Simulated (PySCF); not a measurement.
# C3H7NOSi: core binding energies at several levels of theory, part 2 of 4

PySCF 2.14.0. Atoms count from 0. The steps go on from the part before.

## Step 5: X-ray photoelectron lines: PBE0, X2C

The job: settings as JSON, then the geometry in Å.

```
{"job": {"kind": "xps", "xc": "PBE0"}, "charge": 0, "multiplicity": 1}
C     -1.945337    -0.256865    -0.750519
C     -0.616208    -0.621155    -0.137492
O      0.133092     0.560607     0.083847
Si     1.631896     0.615163     0.765076
C      2.787827    -0.430474    -0.263715
N      3.473719    -1.099143    -0.917545
H     -1.796067     0.260125    -1.709709
H     -2.507589     0.412534    -0.083020
H     -2.548006    -1.159575    -0.930037
H     -0.054712    -1.299003    -0.806907
H     -0.764665    -1.157700     0.818706
H      1.668317     0.039491     2.138193
H      2.113253     2.014253     0.721124
```

Method: delta-SCF UKS PBE0, pcX-2 on the ionised atom, pcseg-1 elsewhere, spin-free X2C.

The program printed:

```text
ground state, core basis on atom 0 (C), 154 functions
  cycle   1  E = -538.14455775  |g| = 6.55e-01
  cycle   2  E = -537.93654323  |g| = 1.20e+00
  cycle   3  E = -538.22976631  |g| = 1.70e-01
  cycle   4  E = -538.23456145  |g| = 8.80e-02
  cycle   5  E = -538.23610435  |g| = 2.47e-02
  cycle   6  E = -538.23624458  |g| = 2.82e-03
  cycle   7  E = -538.23624386  |g| = 7.17e-04
  cycle   8  E = -538.23624563  |g| = 1.38e-04
  E(ground) = -538.23578699 Eh
hole in C 1s of atom 0
  cycle   1  E = -527.01343095  |g| = 1.51e+00
  cycle   2  E = -526.76104801  |g| = 1.51e+00
  cycle   3  E = -527.53665033  |g| = 2.36e-01
  cycle   4  E = -527.55555418  |g| = 8.90e-02
  cycle   5  E = -527.55832782  |g| = 2.60e-02
  cycle   6  E = -527.55853185  |g| = 1.33e-02
  cycle   7  E = -527.55860741  |g| = 3.90e-03
  cycle   8  E = -527.55861715  |g| = 1.29e-03
  cycle   9  E = -527.55861928  |g| = 5.91e-04
  cycle  10  E = -527.55861917  |g| = 1.56e-04
  E(ion) = -527.55815278 Eh   <S^2> = 0.7625   hole on atom = 1.000   binding energy = 290.553 eV
ground state, core basis on atom 1 (C), 154 functions
  cycle   1  E = -538.23830781  |g| = 5.90e-02
  cycle   2  E = -538.23830236  |g| = 1.72e-02
  cycle   3  E = -538.23831721  |g| = 1.50e-02
  cycle   4  E = -538.23836640  |g| = 1.80e-03
  cycle   5  E = -538.23836734  |g| = 5.05e-04
  cycle   6  E = -538.23836686  |g| = 6.51e-05
  E(ground) = -538.23798704 Eh
hole in C 1s of atom 1
  cycle   1  E = -526.94882811  |g| = 1.51e+00
  cycle   2  E = -526.24735265  |g| = 1.85e+00
  cycle   3  E = -527.45881318  |g| = 3.03e-01
  cycle   4  E = -527.48799620  |g| = 1.52e-01
  cycle   5  E = -527.49376807  |g| = 9.96e-02
  cycle   6  E = -527.49820054  |g| = 7.35e-03
  cycle   7  E = -527.49823017  |g| = 3.82e-03
  cycle   8  E = -527.49823849  |g| = 2.04e-03
  cycle   9  E = -527.49824148  |g| = 6.81e-04
  cycle  10  E = -527.49824186  |g| = 2.65e-04
  E(ion) = -527.49784208 Eh   <S^2> = 0.7648   hole on atom = 1.000   binding energy = 292.254 eV
ground state, core basis on atom 2 (O), 154 functions
  cycle   1  E = -538.26792882  |g| = 9.31e-02
  cycle   2  E = -538.26768038  |g| = 5.13e-02
  cycle   3  E = -538.26775838  |g| = 4.72e-02
  cycle   4  E = -538.26813120  |g| = 7.68e-03
  cycle   5  E = -538.26814233  |g| = 2.29e-03
  cycle   6  E = -538.26814328  |g| = 3.46e-04
  E(ground) = -538.26794095 Eh
hole in O 1s of atom 2
  cycle   1  E = -517.67269622  |g| = 2.24e+00
  cycle   2  E = -517.34991162  |g| = 2.12e+00
  cycle   3  E = -518.45292244  |g| = 3.72e-01
  cycle   4  E = -518.43381383  |g| = 3.85e-01
  cycle   5  E = -518.50103480  |g| = 6.03e-02
  cycle   6  E = -518.50252551  |g| = 1.31e-02
  cycle   7  E = -518.50260905  |g| = 2.32e-03
  cycle   8  E = -518.50261130  |g| = 7.39e-04
  cycle   9  E = -518.50261169  |g| = 2.87e-04
  E(ion) = -518.50254800 Eh   <S^2> = 0.7583   hole on atom = 1.000   binding energy = 537.844 eV
ground state, core basis on atom 3 (Si), 165 functions
  cycle   1  E = -538.30942944  |g| = 2.18e-01
  cycle   2  E = -538.30835650  |g| = 1.04e-01
  cycle   3  E = -538.30806578  |g| = 1.07e-01
  cycle   4  E = -538.31017417  |g| = 2.24e-02
  cycle   5  E = -538.31026966  |g| = 6.68e-03
  cycle   6  E = -538.31027871  |g| = 3.32e-04
  E(ground) = -538.31015224 Eh
hole in Si 1s of atom 3
  cycle   1  E = -469.39607494  |g| = 4.38e+00
  cycle   2  E = -469.64116199  |g| = 1.99e+00
  cycle   3  E = -469.86800239  |g| = 1.12e+00
  cycle   4  E = -470.30720403  |g| = 5.92e-01
  cycle   5  E = -470.45152003  |g| = 1.56e-01
  cycle   6  E = -470.46111764  |g| = 6.20e-02
  cycle   7  E = -470.46257297  |g| = 1.47e-02
  cycle   8  E = -470.46267103  |g| = 2.97e-03
  cycle   9  E = -470.46267496  |g| = 6.58e-04
  cycle  10  E = -470.46267515  |g| = 2.09e-04
  E(ion) = -470.46255376 Eh   <S^2> = 0.7518   hole on atom = 1.000   binding energy = 1846.227 eV
hole in Si 2p of atom 3
  cycle   1  E = -534.00918789  |g| = 1.22e+00
  cycle   2  E = -533.91786681  |g| = 1.06e+00
  cycle   3  E = -534.15277747  |g| = 6.28e-01
  cycle   4  E = -534.31983224  |g| = 1.44e-01
  cycle   5  E = -534.32754134  |g| = 5.66e-02
  cycle   6  E = -534.32871726  |g| = 2.39e-02
  cycle   7  E = -534.32895803  |g| = 3.97e-03
  cycle   8  E = -534.32896582  |g| = 7.56e-04
  cycle   9  E = -534.32896633  |g| = 3.64e-04
  E(ion) = -534.32886336 Eh   <S^2> = 0.7522   hole on atom = 1.002   binding energy = 108.336 eV
  2p3/2 = 108.092 eV   2p1/2 = 108.710 eV
ground state, core basis on atom 4 (C), 154 functions
  cycle   1  E = -538.24112022  |g| = 6.35e-02
  cycle   2  E = -538.24064220  |g| = 5.51e-02
  cycle   3  E = -538.24079297  |g| = 4.85e-02
  cycle   4  E = -538.24128964  |g| = 8.05e-03
  cycle   5  E = -538.24130239  |g| = 1.41e-03
  cycle   6  E = -538.24130250  |g| = 1.30e-04
  E(ground) = -538.24084651 Eh
hole in C 1s of atom 4
  cycle   1  E = -526.99079325  |g| = 1.51e+00
  cycle   2  E = -522.45592181  |g| = 2.75e+00
  cycle   3  E = -526.95305294  |g| = 1.02e+00
  cycle   4  E = -527.33291517  |g| = 6.90e-01
  cycle   5  E = -527.50821704  |g| = 2.15e-01
  cycle   6  E = -527.52542448  |g| = 8.29e-02
  cycle   7  E = -527.52827738  |g| = 2.69e-02
  cycle   8  E = -527.52863630  |g| = 9.12e-03
  cycle   9  E = -527.52877107  |g| = 4.78e-03
  cycle  10  E = -527.52887470  |g| = 2.46e-03
  cycle  11  E = -527.52890299  |g| = 9.61e-04
  cycle  12  E = -527.52890491  |g| = 3.47e-04
  E(ion) = -527.52846183 Eh   <S^2> = 0.8015   hole on atom = 1.000   binding energy = 291.499 eV
ground state, core basis on atom 5 (N), 154 functions
  cycle   1  E = -538.24841734  |g| = 7.85e-02
  cycle   2  E = -538.24715536  |g| = 8.42e-02
  cycle   3  E = -538.24800057  |g| = 5.61e-02
  cycle   4  E = -538.24867249  |g| = 1.78e-03
  cycle   5  E = -538.24867377  |g| = 6.63e-04
  cycle   6  E = -538.24867434  |g| = 1.22e-04
  E(ground) = -538.24842290 Eh
hole in N 1s of atom 5
  cycle   1  E = -522.67068620  |g| = 1.85e+00
  cycle   2  E = -519.11300284  |g| = 2.81e+00
  cycle   3  E = -522.86348077  |g| = 9.78e-01
  cycle   4  E = -523.22191623  |g| = 6.04e-01
  cycle   5  E = -523.34824328  |g| = 2.07e-01
  cycle   6  E = -523.36338364  |g| = 4.54e-02
  cycle   7  E = -523.36449331  |g| = 1.89e-02
  cycle   8  E = -523.36469229  |g| = 7.69e-03
  cycle   9  E = -523.36474131  |g| = 3.70e-03
  cycle  10  E = -523.36477069  |g| = 2.14e-03
  cycle  11  E = -523.36478278  |g| = 7.17e-04
  cycle  12  E = -523.36478323  |g| = 1.63e-04
  E(ion) = -523.36449935 Eh   <S^2> = 0.7908   hole on atom = 1.000   binding energy = 405.012 eV
```

Wall time 35 s (1 thread of AMD EPYC 9R45, shared host); peak memory 0.64 GiB.

Binding energies by hole, beside the orbital energy of the ground state; the difference holds orbital relaxation and, for a density functional, its self-interaction error:

```csv
hole,stands for,environment,ΔSCF (eV; 2p as the shell's mean),−ε (eV),⟨S²⟩
C1s on C0,C0,methyl carbon,290.55,278.4,0.763
C1s on C1,C1,sp3 CH2 bonded to O,292.25,280.2,0.765
O1s on O2,O2,"oxygen bonded to C, Si",537.84,523.6,0.758
Si1s on Si3,Si3,"silicon bonded to C, O, 2 H",1846.23,1808.2,0.752
Si2p on Si3,Si3,"silicon bonded to C, O, 2 H",108.30,101.0,0.752
C1s on C4,C4,nitrile carbon,291.50,279.1,0.802
N1s on N5,N5,nitrile nitrogen,405.01,392.0,0.791
```

With the spin-orbit splitting: Si3 2p3/2 108.09, 2p1/2 108.71 eV. The table gives each 2p level as the mean over the whole 2p shell (two parts 2p3/2, one part 2p1/2), which differs a little from the single hole in the log.

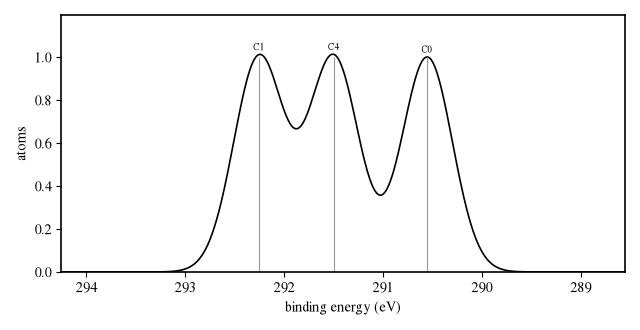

The C1s photoelectron lines, weighted by the number of atoms. Lines are broadened to a width of 0.60 eV (Gaussian).

## Step 6: Core-electron binding energies: PBE, X2C

Same as in step 5 but for these lines:

```diff
@@ -1,2 +1,2 @@
-{"job": {"kind": "xps", "xc": "PBE0"}, "charge": 0, "multiplicity": 1}
+{"job": {"kind": "xps", "xc": "PBE"}, "charge": 0, "multiplicity": 1}
 C     -1.945337    -0.256865    -0.750519
```

With the program's defaults for keys left out, this is: delta-SCF UKS PBE, pcX-2 on the ionised atom, pcseg-1 elsewhere, spin-free X2C.

The program printed:

```text
ground state, core basis on atom 0 (C), 154 functions
  cycle   1  E = -538.07349795  |g| = 7.64e-01
  cycle   2  E = -537.42927260  |g| = 1.89e+00
  cycle   3  E = -538.17909602  |g| = 2.98e-01
  cycle   4  E = -538.19186714  |g| = 1.92e-01
  cycle   5  E = -538.19838055  |g| = 9.26e-02
  cycle   6  E = -538.20026155  |g| = 1.17e-02
  cycle   7  E = -538.20029526  |g| = 3.28e-03
  cycle   8  E = -538.20029847  |g| = 7.80e-04
  cycle   9  E = -538.20029798  |g| = 2.40e-04
  E(ground) = -538.19969406 Eh
hole in C 1s of atom 0
  cycle   1  E = -526.98895749  |g| = 1.52e+00
  cycle   2  E = -526.22206435  |g| = 1.92e+00
  cycle   3  E = -527.49070802  |g| = 3.35e-01
  cycle   4  E = -527.51219440  |g| = 2.47e-01
  cycle   5  E = -527.53341238  |g| = 7.58e-02
  cycle   6  E = -527.53389686  |g| = 6.81e-02
  cycle   7  E = -527.53595110  |g| = 4.25e-03
  cycle   8  E = -527.53595962  |g| = 1.24e-03
  cycle   9  E = -527.53595982  |g| = 2.48e-04
  E(ion) = -527.53534472 Eh   <S^2> = 0.7601   hole on atom = 1.000   binding energy = 290.192 eV
ground state, core basis on atom 1 (C), 154 functions
  cycle   1  E = -538.20189233  |g| = 7.32e-02
  cycle   2  E = -538.20180753  |g| = 2.67e-02
  cycle   3  E = -538.20174997  |g| = 3.06e-02
  cycle   4  E = -538.20196249  |g| = 4.63e-03
  cycle   5  E = -538.20196740  |g| = 1.59e-03
  cycle   6  E = -538.20196830  |g| = 2.56e-04
  E(ground) = -538.20146985 Eh
hole in C 1s of atom 1
  cycle   1  E = -526.92666564  |g| = 1.52e+00
  cycle   2  E = -522.94363194  |g| = 2.90e+00
  cycle   3  E = -525.78860145  |g| = 1.84e+00
  cycle   4  E = -527.41259273  |g| = 4.03e-01
  cycle   5  E = -527.44299492  |g| = 3.01e-01
  cycle   6  E = -527.46981932  |g| = 1.37e-01
  cycle   7  E = -527.47677531  |g| = 5.21e-02
  cycle   8  E = -527.47801923  |g| = 8.64e-03
  cycle   9  E = -527.47806117  |g| = 1.54e-03
  cycle  10  E = -527.47806302  |g| = 4.75e-04
  E(ion) = -527.47753808 Eh   <S^2> = 0.7618   hole on atom = 1.000   binding energy = 291.813 eV
ground state, core basis on atom 2 (O), 154 functions
  cycle   1  E = -538.23076256  |g| = 1.16e-01
  cycle   2  E = -538.22967399  |g| = 8.80e-02
  cycle   3  E = -538.22949761  |g| = 9.30e-02
  cycle   4  E = -538.23090830  |g| = 2.58e-02
  cycle   5  E = -538.23105094  |g| = 5.22e-03
  cycle   6  E = -538.23105845  |g| = 9.31e-04
  cycle   7  E = -538.23105828  |g| = 1.51e-04
  E(ground) = -538.23074573 Eh
hole in O 1s of atom 2
  cycle   1  E = -517.64364835  |g| = 2.26e+00
  cycle   2  E = -516.54956418  |g| = 2.61e+00
  cycle   3  E = -518.25222729  |g| = 7.17e-01
  cycle   4  E = -518.00555290  |g| = 9.51e-01
  cycle   5  E = -518.45590320  |g| = 2.05e-01
  cycle   6  E = -518.47390713  |g| = 6.02e-02
  cycle   7  E = -518.47564250  |g| = 1.54e-02
  cycle   8  E = -518.47573802  |g| = 2.98e-03
  cycle   9  E = -518.47574179  |g| = 9.40e-04
  cycle  10  E = -518.47574332  |g| = 2.33e-04
  E(ion) = -518.47562881 Eh   <S^2> = 0.7567   hole on atom = 1.000   binding energy = 537.564 eV
ground state, core basis on atom 3 (Si), 165 functions
  cycle   1  E = -538.27350368  |g| = 2.76e-01
  cycle   2  E = -538.27029425  |g| = 1.53e-01
  cycle   3  E = -538.26402443  |g| = 2.28e-01
  cycle   4  E = -538.27344217  |g| = 7.10e-02
  cycle   5  E = -538.27445506  |g| = 1.83e-02
  cycle   6  E = -538.27452403  |g| = 1.43e-03
  cycle   7  E = -538.27452529  |g| = 3.69e-04
  E(ground) = -538.27432570 Eh
hole in Si 1s of atom 3
  cycle   1  E = -469.39691456  |g| = 4.42e+00
  cycle   2  E = -468.11658408  |g| = 2.86e+00
  cycle   3  E = -468.28562414  |g| = 1.99e+00
  cycle   4  E = -469.96527414  |g| = 1.03e+00
  cycle   5  E = -470.34335801  |g| = 5.24e-01
  cycle   6  E = -470.45691289  |g| = 1.99e-01
  cycle   7  E = -470.47154335  |g| = 7.59e-02
  cycle   8  E = -470.47386733  |g| = 2.16e-02
  cycle   9  E = -470.47408488  |g| = 4.41e-03
  cycle  10  E = -470.47409618  |g| = 1.15e-03
  cycle  11  E = -470.47409636  |g| = 2.82e-04
  E(ion) = -470.47391663 Eh   <S^2> = 0.7514   hole on atom = 1.000   binding energy = 1844.943 eV
hole in Si 2p of atom 3
  cycle   1  E = -533.98554774  |g| = 1.23e+00
  cycle   2  E = -533.09928695  |g| = 1.70e+00
  cycle   3  E = -533.76707271  |g| = 1.07e+00
  cycle   4  E = -534.25470457  |g| = 3.50e-01
  cycle   5  E = -534.29801927  |g| = 1.54e-01
  cycle   6  E = -534.30647487  |g| = 7.99e-02
  cycle   7  E = -534.30917470  |g| = 2.17e-02
  cycle   8  E = -534.30938821  |g| = 5.27e-03
  cycle   9  E = -534.30939917  |g| = 1.75e-03
  cycle  10  E = -534.30940021  |g| = 3.46e-04
  E(ion) = -534.30924686 Eh   <S^2> = 0.7515   hole on atom = 1.002   binding energy = 107.895 eV
  2p3/2 = 107.642 eV   2p1/2 = 108.269 eV
ground state, core basis on atom 4 (C), 154 functions
  cycle   1  E = -538.20469631  |g| = 8.07e-02
  cycle   2  E = -538.20235340  |g| = 1.10e-01
  cycle   3  E = -538.20336069  |g| = 8.73e-02
  cycle   4  E = -538.20492428  |g| = 2.44e-02
  cycle   5  E = -538.20504214  |g| = 4.80e-03
  cycle   6  E = -538.20504687  |g| = 4.81e-04
  E(ground) = -538.20443275 Eh
hole in C 1s of atom 4
  cycle   1  E = -526.96988522  |g| = 1.52e+00
  cycle   2  E = -520.63291548  |g| = 2.97e+00
  cycle   3  E = -522.39452181  |g| = 2.18e+00
  cycle   4  E = -527.12253785  |g| = 9.49e-01
  cycle   5  E = -527.39539521  |g| = 5.03e-01
  cycle   6  E = -526.00089527  |g| = 1.12e+00
  cycle   7  E = -527.48912581  |g| = 2.28e-01
  cycle   8  E = -527.50989481  |g| = 5.90e-02
  cycle   9  E = -527.51162693  |g| = 2.41e-02
  cycle  10  E = -527.51180929  |g| = 1.31e-02
  cycle  11  E = -527.51190431  |g| = 2.59e-03
  cycle  12  E = -527.51190885  |g| = 5.75e-04
  cycle  13  E = -527.51191077  |g| = 3.18e-04
  E(ion) = -527.51133534 Eh   <S^2> = 0.7772   hole on atom = 1.000   binding energy = 290.974 eV
ground state, core basis on atom 5 (N), 154 functions
  cycle   1  E = -538.21215547  |g| = 9.88e-02
  cycle   2  E = -538.20688496  |g| = 1.61e-01
  cycle   3  E = -538.21061633  |g| = 9.48e-02
  cycle   4  E = -538.21257787  |g| = 5.71e-03
  cycle   5  E = -538.21258175  |g| = 1.94e-03
  cycle   6  E = -538.21258549  |g| = 3.22e-04
  E(ground) = -538.21223461 Eh
hole in N 1s of atom 5
  cycle   1  E = -522.65154485  |g| = 1.86e+00
  cycle   2  E = -517.28821569  |g| = 3.09e+00
  cycle   3  E = -522.30414001  |g| = 1.40e+00
  cycle   4  E = -523.05669166  |g| = 8.47e-01
  cycle   5  E = -523.26141004  |g| = 4.55e-01
  cycle   6  E = -523.32481883  |g| = 1.75e-01
  cycle   7  E = -523.34613909  |g| = 2.98e-02
  cycle   8  E = -523.34648608  |g| = 2.06e-02
  cycle   9  E = -523.34666793  |g| = 5.90e-03
  cycle  10  E = -523.34668995  |g| = 1.19e-03
  cycle  11  E = -523.34669066  |g| = 6.33e-04
  cycle  12  E = -523.34669144  |g| = 2.51e-04
  E(ion) = -523.34631446 Eh   <S^2> = 0.7760   hole on atom = 1.000   binding energy = 404.522 eV
```

It took 19 s on 1 thread of AMD EPYC 9R45, shared host; peak memory 0.58 GiB.

Binding energies by hole, beside the orbital energy of the ground state; the difference holds orbital relaxation and, for a density functional, its self-interaction error:

```csv
hole,stands for,environment,ΔSCF (eV; 2p as the shell's mean),−ε (eV),⟨S²⟩
C1s on C0,C0,methyl carbon,290.19,269.2,0.760
C1s on C1,C1,sp3 CH2 bonded to O,291.81,270.9,0.762
O1s on O2,O2,"oxygen bonded to C, Si",537.56,511.2,0.757
Si1s on Si3,Si3,"silicon bonded to C, O, 2 H",1844.94,1784.9,0.751
Si2p on Si3,Si3,"silicon bonded to C, O, 2 H",107.85,95.4,0.752
C1s on C4,C4,nitrile carbon,290.97,269.8,0.777
N1s on N5,N5,nitrile nitrogen,404.52,381.0,0.776
```

With the spin-orbit splitting: Si3 2p3/2 107.64, 2p1/2 108.27 eV. The table gives each 2p level as the mean over the whole 2p shell (two parts 2p3/2, one part 2p1/2), which differs a little from the single hole in the log.

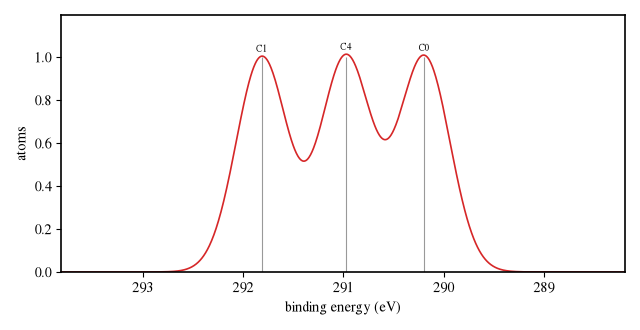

The C1s photoelectron lines, weighted by the number of atoms. Lines are broadened to a width of 0.60 eV (Gaussian).

(Continued in part 3 of 4.)
